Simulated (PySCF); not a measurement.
## Electronic structure of C4H10OSi3 in real space

Input

```
{"job": {"kind": "nmr", "xc": "PBE0", "basis": "pcSseg-1"}, "charge": 0, "multiplicity": 1}
O      1.615743     1.848701    -0.313260
C      1.762971     0.641545    -0.255063
Si     3.451032    -0.087430     0.328517
Si     0.245856    -0.480286    -0.704104
C     -0.591857    -0.944367     0.921437
C     -1.835832    -0.521493     1.127222
C     -2.624122     0.287774     0.145477
Si    -1.585157     0.724760    -1.412677
H      3.948694    -0.912831    -0.771509
H      3.152243    -0.919086     1.493903
H      4.370679     0.995651     0.654122
H      0.806479    -1.677325    -1.353386
H     -0.095187    -1.528139     1.684383
H     -2.354483    -0.758361     2.051976
H     -2.984933     1.186708     0.650854
H     -3.523243    -0.274640    -0.119892
H     -1.473473     2.179757    -1.532112
H     -2.294170     0.245378    -2.607544
```

Launched as:

```sh
OMP_NUM_THREADS=1 python probes_run.py task.json out
```

Geometry: GFN2-xTB.

These are results of PySCF, PBE0/pcSseg-1, SCF density, gas phase, non-relativistic, not measurements.

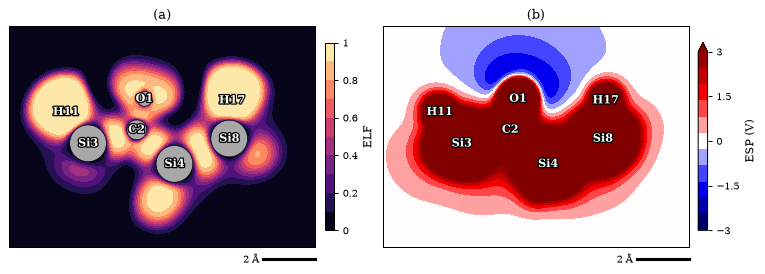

Figure 1. (a) electron localisation function; (b) molecular electrostatic potential on the plane of atoms C2, Si3 and H11. Grey discs cover the atomic cores in the ELF map.

> Interpret the plot.

- The plane passes through O, C, Si and H nuclei.
- C–O (1.22 Å): the ELF peaks at about 0.85 between the atoms (a short, multiple covalent bond).
- Si–Si (2.30 Å): the ELF peaks at about 1 between the atoms (a shared electron pair).
- C–Si (1.93 Å): the ELF peaks at about 1 between the atoms: localised, covalent bonding.
- The ELF also peaks beside O1, away from the bonds: lone-pair regions.
- In this plane, outside the dense part of the molecule, the potential is most negative (−1.9 V) near O1.

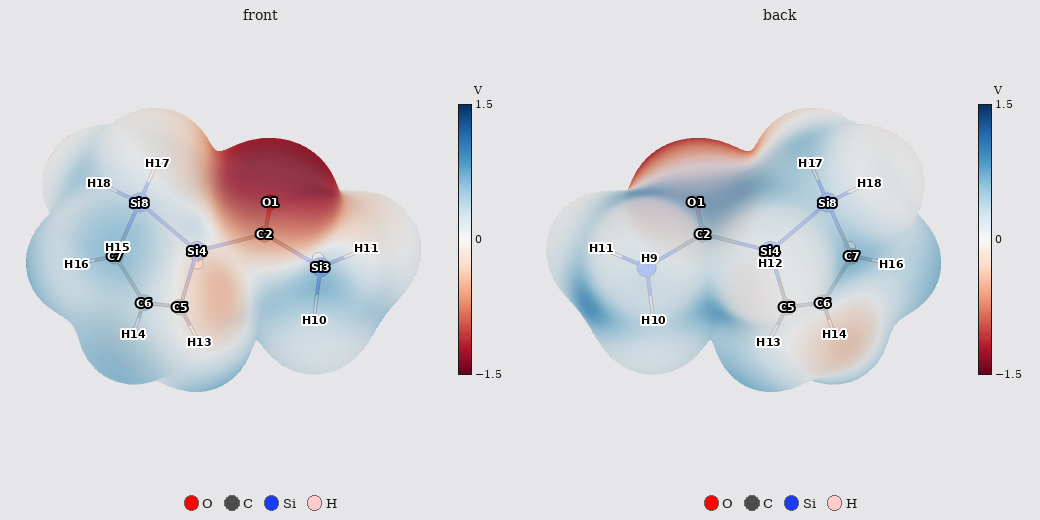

Figure 2. The molecular electrostatic potential painted on the density surface at 0.001 e/bohr³, seen from the front and from behind; red is negative and blue positive.

> Which sites attract a positive test charge, and which a negative one?

A positive charge is drawn to the negative regions and a negative charge to the positive ones. The most negative region (about −1.4 V, or −32 kcal/mol for a unit charge) lies over O1, the most positive (about +0.8 V, or +18 kcal/mol for a unit charge) over Si3 and Si4. O1 is a likely acceptor of a hydrogen bond.

> What dipole moment does the calculation give?

Its dipole moment is 1.92 D.

Timing: the PBE0/pcSseg-1 NMR shielding run behind this (18 atoms in its input) took 52 s on one thread of Arm Neoverse V2, with a peak memory of 0.95 GiB. The host was shared with other jobs, which can slow a run.
